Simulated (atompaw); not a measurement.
**Pseudopotential generation for Ti**

- system: titanium (Ti, Z = 22), core [Ne] 3s2, reference valence 3p6 3d2 4s0 4p0 (an ion of charge +2), valence charge 10.
- method: PAW (atompaw) potential, PBE, scalar-relativistic, made with atompaw 4.2.0.5

**Input**
```
Ti 22
GGA-PBE scalarrelativistic loggrid 1500 logderivrange -6 5 276
4 4 3 0 0 0
4 0 0
4 1 0
3 2 2
0 0 0
c
c
c
v
c
v
v
v
2
3.00 2.25 2.45 2.55
y
1.5
n
n
y
-0.8
n
custom rrkj vanderbiltortho sinc
3 0 ultrasoft
3.00
3.00
1.80
3.00
3.00
3.00
```

The lines that ask for output files, and the closing END, are left off the end of the input.

Launched with:
```bash
atompaw < Ti.input > Ti.log
```

**The program's output**
```
 Completed calculations for Ti (AE)

 Exchange-correlation type: GGA, Perdew-Burke-Ernzerhof

 Radial integration grid is logarithmic
 r0 =   3.7230371E-04 h =   8.1906817E-03   n =      1500 rmax =   8.0000000E+01

 Scalar relativistic calculation

 AEatom converged in  27 iterations
   nz     =  22.00
   delta  =       6.155189510659E-18

 All Electron Orbital energies:
  n  l      occupancy      energy
  1  0      2.0000000E+00 -3.5905031E+02
  2  0      2.0000000E+00 -4.0632365E+01
  3  0      2.0000000E+00 -5.7732948E+00
  4  0      0.0000000E+00 -1.2417427E+00
  2  1      6.0000000E+00 -3.3822888E+01
  3  1      6.0000000E+00 -4.0251428E+00
  4  1      0.0000000E+00 -9.1211782E-01
  3  2      2.0000000E+00 -1.4464525E+00

 Total energy
   Total                    :    -1705.59139764114161

 ---
 Completed calculations for Ti (SC)

 Exchange-correlation type: GGA, Perdew-Burke-Ernzerhof

 Radial integration grid is logarithmic
 r0 =   3.7230371E-04 h =   8.1906817E-03   n =      1500 rmax =   8.0000000E+01

 Scalar relativistic calculation

 SCatom converged in   1 iterations
   nz     =  22.00
   delta  =       5.618024361645E-21

 Valence Electron Orbital energies:
  n  l      occupancy      energy
   4  0      0.0000000E+00 -1.2417427E+00
   3  1      6.0000000E+00 -4.0251428E+00
   4  1      0.0000000E+00 -9.1211782E-01
   3  2      2.0000000E+00 -1.4464525E+00

 Total energy
   Total                    :    -1705.59139764112410
   Valence                  :     -144.43258273030884

 PAW parameters:
       lmax =            2
         rc =    3.0211434265626753
        irc =         1100
   rc_shape =    2.2680503935077647
    rc_vloc =    2.4616708612179115
    rc_core =    2.5645930434247739
   Vloc: Non norm-conserving form with l= 3;e=   0.0000E+00
   Projector type: RRKJ pseudization + Vanderbilt ortho.
   Sinc^2 compensation charge shape zeroed at   2.2681E+00

 Number of basis functions     6
 No.   n  nodes  l      Energy         Cp coeff         Occ
  1    4    3    0   -0.1241743E+01  0.5883954E+01  0.0000000E+00
  2  999    4    0    0.1500000E+01  0.1704809E+01  0.0000000E+00
  3    3    1    1   -0.4025143E+01 -0.7643142E+00  0.6000000E+01
  4    4    2    1   -0.9121178E+00  0.4391070E+01  0.0000000E+00
  5    3    0    2   -0.1446453E+01 -0.1968591E+02  0.2000000E+01
  6  999    1    2   -0.8000000E+00  0.3195429E+02  0.0000000E+00

 Eigenvalues of overlap operator (in the basis of projectors):
    1        4.17560049E-01
    2        6.56736547E-01
    3        2.69863566E+00
    4        2.64950270E+01
    5        4.96854129E+01
    6        1.52887027E+03

 Orbital leakage outside PAW augmentation regions
   orb  is_core?  %out_of_sphere
   1 0    T          -0.00
   2 0    T          -0.00
   3 0    T           0.03
   4 0    F          42.58
   2 1    T           0.00
   3 1    F           0.14
   4 1    F          61.57
   3 2    F           4.03

 Summary of PAW energies
   Total valence energy     :   -144.43380519502711
   Smooth energy            :     17.17811273715613
   One center               :   -161.61191793218322
   Smooth kinetic           :     18.81686298856615
   Vloc energy              :     -1.25292838751528
   Smooth exch-corr         :     -4.92609184949970
   One-center xc            :    -78.25804745165628
```

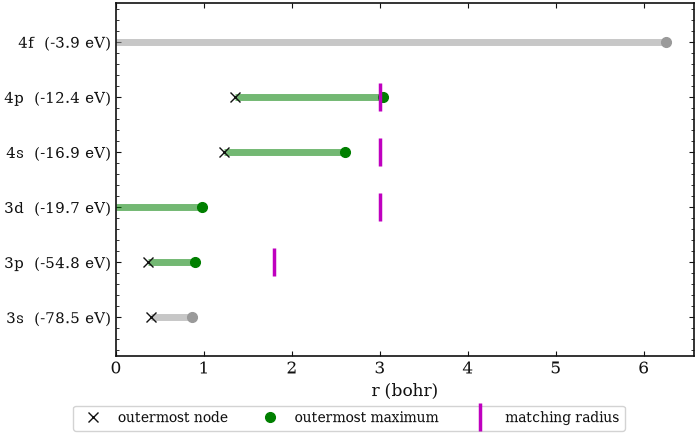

**Figure 1.** Outer shells of the all-electron reference atom: each bar runs from the outermost node (or the nucleus) to the outermost maximum of u(r); the tick is the radius chosen for the pseudo-wave. Shells without a tick have no pseudo-wave of their own. Levels, nodes and maxima are from ld1.x, scalar-relativistic.

- Radii against the shells: 3p: 1.80 bohr, outside the maximum; 3d: 3.00 bohr, outside the maximum; 4s: 3.00 bohr, outside the maximum; 4p: 3.00 bohr, between node and maximum.

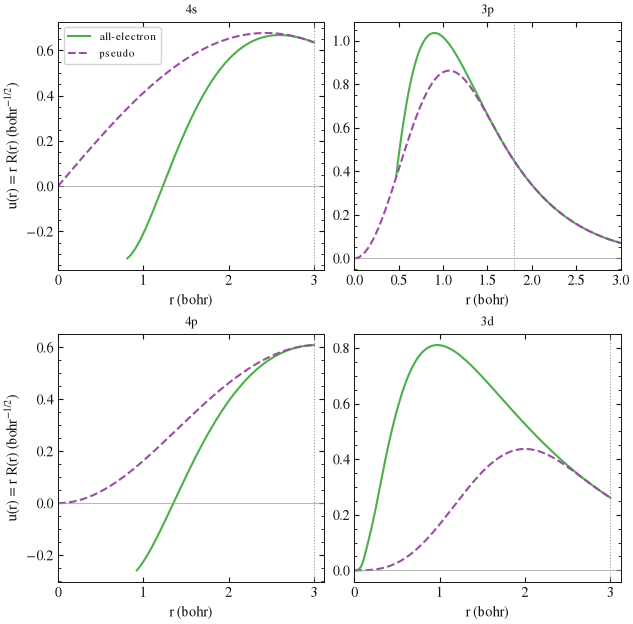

**Figure 2.** Partial waves u(r) = r R(r), all-electron (solid) and pseudo (dashed). Dotted lines mark the matching radii. The innermost oscillations of some all-electron curves aren't drawn. Pseudo-waves: 4s has no node; 3p has no node; 4p has no node; 3d has no node. 4p has no node although a lower shell of the same l is in the valence; a PAW or ultrasoft set allows that, since orthogonality runs through the overlap operator.

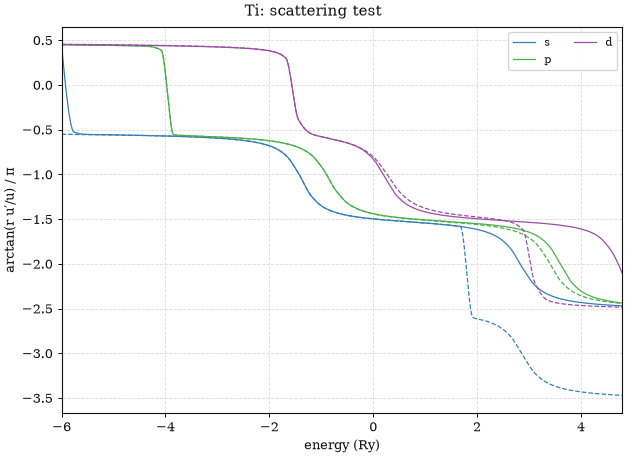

**Figure 3.** Unwrapped phase arctan(r u′/u) in units of π against energy, all-electron (solid) and pseudo (dashed); the pseudo phase is matched to the all-electron one at the reference energy. Here u = r R(r). A near-vertical step is a level narrower than the spacing of the points behind the curves.

- Range over which the phases agree within 0.05 rad: s: between about -5.7 and 1.8 Ry; p: up to about 2.3 Ry; d: up to about -0.1 Ry.
- First channel to depart above its reference energy: the d channel: its phase error passes 0.05 rad 1.4 Ry above its reference energy, against 3.1 Ry for s.
- Ghost states: Going away from the reference energies, the phases part by more than π/2 in: s at about 1.8 Ry (above its reference energy, pseudo phase lower); s at about -5.9 Ry (below its reference energy, pseudo phase lower, at the 3s core level, which only the all-electron atom has); d at about 3.0 Ry (above its reference energy, pseudo phase lower). Such a step is either a state that only one of the two atoms has or an ordinary level shifted in energy. The separate test gives: no ghost state below the valence levels in the s, p, d, f channels.

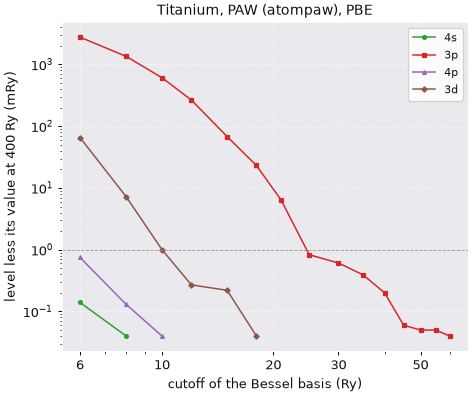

**Figure 4.** The pseudo-atom Hamiltonian at the reference potential is diagonalised in spherical Bessel functions (20 bohr box) up to the cutoff. Curves: distance of each valence level from its value at 400 Ry.

- Cutoffs from which each level stays within 1 mRy: 4s: 6 Ry or less; 3p: 25 Ry; 4p: 6 Ry or less; 3d: 12 Ry.
- Cutoffs for 10 and 1 mRy in the occupation-weighted sum of levels: 25 Ry and 45 Ry, on the ladder of cutoffs that was run.
- Hardest occupied shell: 3p: its level needs 25 Ry to come within 1 mRy, against 12 Ry for 3d.

**Summary**

- outcome: generated
- cutoffs needed: 25 Ry and 45 Ry (the cutoffs, on a coarse ladder, from which the occupation-weighted sum of valence levels, in a spherical-Bessel basis at the reference potential, stays within 10 and 1 mRy of its value at 400 Ry); ghost states and empty shells don't enter this sum
- ghost test: no ghost state below the valence levels in the s, p, d, f channels (spherical-Bessel basis up to 400 Ry, 20 bohr box)
- lowest eigenvalue of the overlap operator S in a Bessel basis (separate test): 0.54 (p channel)
- overlap eigenvalues printed by atompaw (projector basis): 0.418, 0.657, 2.7, 26.5, 49.7, 1.53e+03
- share of each valence orbital outside the PAW sphere: 4s 43 %, 3p 0 %, 4p 62 %, 3d 4 %
- range over which the phases arctan(r u′/u) at the test radius agree within 0.05 rad (a looser test near the poles than one of phase shifts): s: between about -5.7 and 1.8 Ry; p: up to about 2.3 Ry; d: up to about -0.1 Ry
- valence energy, all-electron and PAW: −144.4326 and −144.4338 Ry
- hardware: 1 CPU thread, shared host
- wall time: 1.9 s
